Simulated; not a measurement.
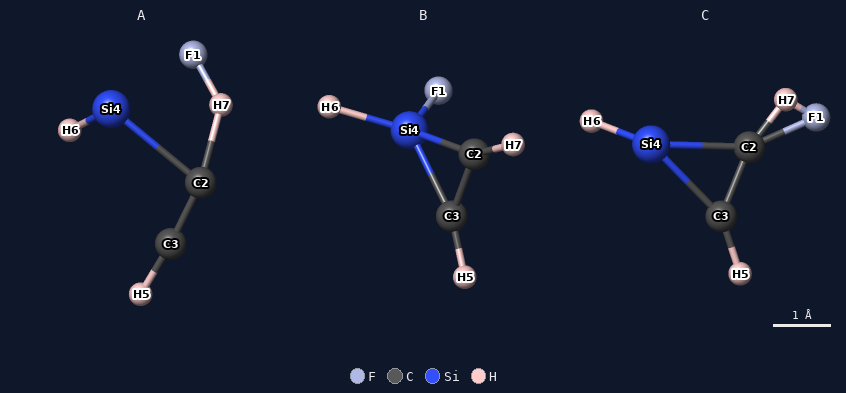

3 geometries from one relaxation of C₂H₃FSi, in shuffled order. Style: ball-and-stick. Shown at a tilt.



The calculation used an electronic-structure code, RKS PBE-D4/def2-SVP. Settings: force threshold 0.03 eV/Å; at most 250 steps.

Put them in the order of the run, from the start to the converged end.

Answer. C, A, B. They are steps 0, 42, 72, at +1570.8 kJ/mol, +344.3 kJ/mol relative to the last. After 68 accepted moves (72 points after the start) the energy has fallen by 1570.8 kJ/mol. The largest force component goes from 40 to 0.016 eV/Å. The line search rejected the trial steps at points 24, 33, 39, 49 of the run, counted from 0. The forces were under the threshold at step 23 (counted from 0), but the run went on from there. The atom that moves furthest after the best rigid fit is F1 (2.45 Å). By element the largest moves are F 2.45 Å, H 1.84 Å, Si 1.28 Å, C 0.77 Å. Near-neighbour distances that change, for instance: F1–H7 0.656 → 3.926 Å, F1–C2 1.320 → 3.016 Å, F1–Si4 3.044 → 1.640 Å, C2–H7 1.060 → 1.103 Å. New bonds form, among them: F1–Si4 (3.04 → 1.64 Å). Bonds break, among them: F1–C2 (1.32 → 3.02 Å), F1–H7 (0.66 → 3.93 Å). Bond angles that change, for instance: Si4–C2–H7 125.5° → 157.4°, C3–C2–H7 164.4° → 134.7°, C2–Si4–H6 122.2° → 126.2°. Cost: 64 s on 2 threads of Arm Neoverse V2, with other jobs on the host.
